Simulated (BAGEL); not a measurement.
**CH2BCl2F (SMILES FB(Cl)CCl): HF/3-21G (density fitting with qzvpp-jkfit)**

Aim: the energy change on altering one bond length of CH2BCl2F at HF/3-21G (density fitting with qzvpp-jkfit), from 2 runs. 

Program for the calculation: BAGEL 1.2.2.

## 1. The structure to begin with

The species is CH2BCl2F (7 atoms), meant as a singlet with charge 0. As SMILES, `FB(Cl)CCl`. The shape is that of a PBE0-D4/def2-TZVP optimisation. This is one conformer, not always the lowest.

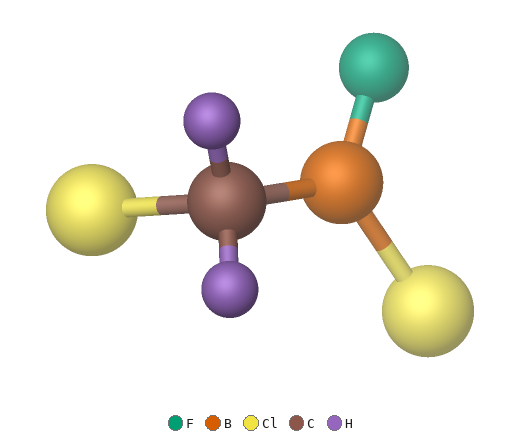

The structure, seen from a chosen angle (fluorine teal, boron orange, chlorine yellow, carbon brown, hydrogen purple).

## 2. A single-point energy at HF/3-21G (density fitting with qzvpp-jkfit)

File input.json:

```json
{ "bagel" : [

{
  "title" : "molecule",
  "basis" : "3-21g",
  "df_basis" : "qzvpp-jkfit",
  "angstrom" : true,
  "geometry" : [
    { "atom" : "F", "xyz" : [       1.449400,      -0.768200,       1.018700 ] },
    { "atom" : "B", "xyz" : [       0.354900,      -0.746900,       0.290100 ] },
    { "atom" : "Cl", "xyz" : [      -0.248500,      -2.263700,      -0.333500 ] },
    { "atom" : "C", "xyz" : [      -0.356700,       0.616100,      -0.021200 ] },
    { "atom" : "Cl", "xyz" : [       0.484700,       1.203800,      -1.493400 ] },
    { "atom" : "H", "xyz" : [      -0.209600,       1.364300,       0.756900 ] },
    { "atom" : "H", "xyz" : [      -1.413000,       0.526600,      -0.263300 ] }
  ]
},

{ "title" : "hf" },

{ "title" : "print", "file" : "orbitals.molden", "orbitals" : true }

]}
```

Run with:

```sh
$ BAGEL_NUM_THREADS=1 BAGEL input.json > input.out
```

What it wrote:

```text
* using 1 threads per process

  ===============================================================
  ===============================================================

  *** Geometry ***

  { "atom" : "F", "xyz" : [      2.738969,     -1.451688,      1.925064 ] },
  { "atom" : "B", "xyz" : [      0.670664,     -1.411436,      0.548210 ] },
  { "atom" : "Cl", "xyz" : [     -0.469597,     -4.277773,     -0.630224 ] },
  { "atom" : "C", "xyz" : [     -0.674065,      1.164260,     -0.040062 ] },
  { "atom" : "Cl", "xyz" : [      0.915950,      2.274852,     -2.822117 ] },
  { "atom" : "H", "xyz" : [     -0.396087,      2.578153,      1.430334 ] },
  { "atom" : "H", "xyz" : [     -2.670183,      0.995130,     -0.497565 ] },

  Number of auxiliary basis functions:      519

  Since a DF basis is specified, we compute 2- and 3-index integrals:
    o Being stored without compression. Storage requirement is 0.013 GB

  Number of basis functions:       57
  Number of electrons      :       56

    * METHOD: MOLECULE                             0.23

  *** RHF ***

  === Nuclear Repulsion ===
   251.6994981138

      * DIIS with orbital gradients will be used.

  === RHF iteration (3-21g) ===
      0      -1076.85800088          0.01850584           0.05
      1      -1076.94291490          0.01091908           0.04
      2      -1076.96819420          0.00123157           0.04
      3      -1076.96887667          0.00025735           0.04
      4      -1076.96891713          0.00006055           0.04
      5      -1076.96891971          0.00001717           0.04
      6      -1076.96891991          0.00000741           0.04
      7      -1076.96891996          0.00000191           0.04
      8      -1076.96891996          0.00000078           0.04
      9      -1076.96891996          0.00000031           0.04
     10      -1076.96891996          0.00000008           0.04
     11      -1076.96891996          0.00000004           0.04
     12      -1076.96891996          0.00000001           0.04
    * SCF iteration converged.

    * Permanent dipole moment:
           (    0.602881,    -0.452399,    -0.657270) a.u.

    * METHOD: HF                                   0.71

    * METHOD: PRINT                                0.01

  ===============================================================
```

Run time: 1.1 s. Hardware: 1 thread of INTEL XEON PLATINUM 8581C at 2.10GHz (Emerald Rapids), shared host; peak memory 0.1 GiB.

## 3. The distorted shape

File job.json:

```json
{ "bagel": [

{
  "title": "molecule",
  "basis": "3-21g",
  "df_basis": "qzvpp-jkfit",
  "angstrom": "true",
  "geometry": [
    { "atom": "F", "xyz": [    1.766298,   -0.741349,    1.091332 ] },
    { "atom": "B", "xyz": [    0.671798,   -0.720049,    0.362732 ] },
    { "atom": "Cl", "xyz": [    0.068398,   -2.236849,   -0.260868 ] },
    { "atom": "C", "xyz": [   -0.039802,    0.642951,    0.051432 ] },
    { "atom": "Cl", "xyz": [    0.801598,    1.230651,   -1.420768 ] },
    { "atom": "H", "xyz": [    0.107298,    1.391151,    0.829532 ] },
    { "atom": "H", "xyz": [   -1.413000,    0.526600,   -0.263300 ] }
  ]
},
{ "title": "hf" },
{ "title": "print", "file": "orbitals.molden", "orbitals": "true" }

]}
```

Run with:

```sh
$ BAGEL_NUM_THREADS=1 BAGEL job.json > job.out
```

What it wrote:

```text
* using 1 threads per process

  ===============================================================
  ===============================================================

  *** Geometry ***

  { "atom" : "F", "xyz" : [      3.337819,     -1.400947,      2.062319 ] },
  { "atom" : "B", "xyz" : [      1.269514,     -1.360695,      0.685464 ] },
  { "atom" : "Cl", "xyz" : [      0.129253,     -4.227032,     -0.492969 ] },
  { "atom" : "C", "xyz" : [     -0.075215,      1.215001,      0.097192 ] },
  { "atom" : "Cl", "xyz" : [      1.514801,      2.325593,     -2.684862 ] },
  { "atom" : "H", "xyz" : [      0.202764,      2.628894,      1.567588 ] },
  { "atom" : "H", "xyz" : [     -2.670183,      0.995130,     -0.497565 ] },

  Number of auxiliary basis functions:      519

  Since a DF basis is specified, we compute 2- and 3-index integrals:
    o Being stored without compression. Storage requirement is 0.013 GB

  Number of basis functions:       57
  Number of electrons      :       56

    * METHOD: MOLECULE                             0.21

  *** RHF ***

  === Nuclear Repulsion ===
   250.3030408105

      * DIIS with orbital gradients will be used.

  === RHF iteration (3-21g) ===
      0      -1076.81029716          0.01859439           0.05
      1      -1076.89679642          0.01123435           0.04
      2      -1076.92387069          0.00130651           0.05
      3      -1076.92471068          0.00028701           0.04
      4      -1076.92476160          0.00007258           0.04
      5      -1076.92476576          0.00002212           0.04
      6      -1076.92476608          0.00000996           0.04
      7      -1076.92476614          0.00000202           0.04
      8      -1076.92476615          0.00000069           0.04
      9      -1076.92476615          0.00000034           0.04
     10      -1076.92476615          0.00000009           0.05
     11      -1076.92476615          0.00000003           0.04
     12      -1076.92476615          0.00000001           0.04
    * SCF iteration converged.

    * Permanent dipole moment:
           (    0.563039,    -0.463928,    -0.639535) a.u.

    * METHOD: HF                                   0.72

    * METHOD: PRINT                                0.01

  ===============================================================
```

Wall time 1.1 s (1 thread of INTEL XEON PLATINUM 8581C at 2.10GHz (Emerald Rapids), shared host); peak memory 0.1 GiB.

## 4. Outcome

At HF/3-21G (density fitting with qzvpp-jkfit):

| quantity | value |
| --- | --- |
| first shape: total energy | -1076.96892 Eh |
| first shape: dipole moment | 2.54 D |
| first shape: HOMO energy | -12.28 eV |
| first shape: LUMO energy | 2.40 eV |
| first shape: HOMO–LUMO gap | 14.69 eV |
| distorted shape: total energy | -1076.92477 Eh |
| distorted shape: dipole moment | 2.47 D |
| distorted shape: HOMO energy | -12.16 eV |
| distorted shape: LUMO energy | 2.39 eV |
| distorted shape: HOMO–LUMO gap | 14.55 eV |
| energy change with the C4–H7 bond stretched from 1.087 to 1.414 Å | 1.201 eV |

In words: With the C4–H7 bond stretched from 1.087 to 1.414 Å the energy rises by 1.20 eV (116 kJ/mol). The first shape isn't relaxed at this level, so the change isn't measured from a minimum.
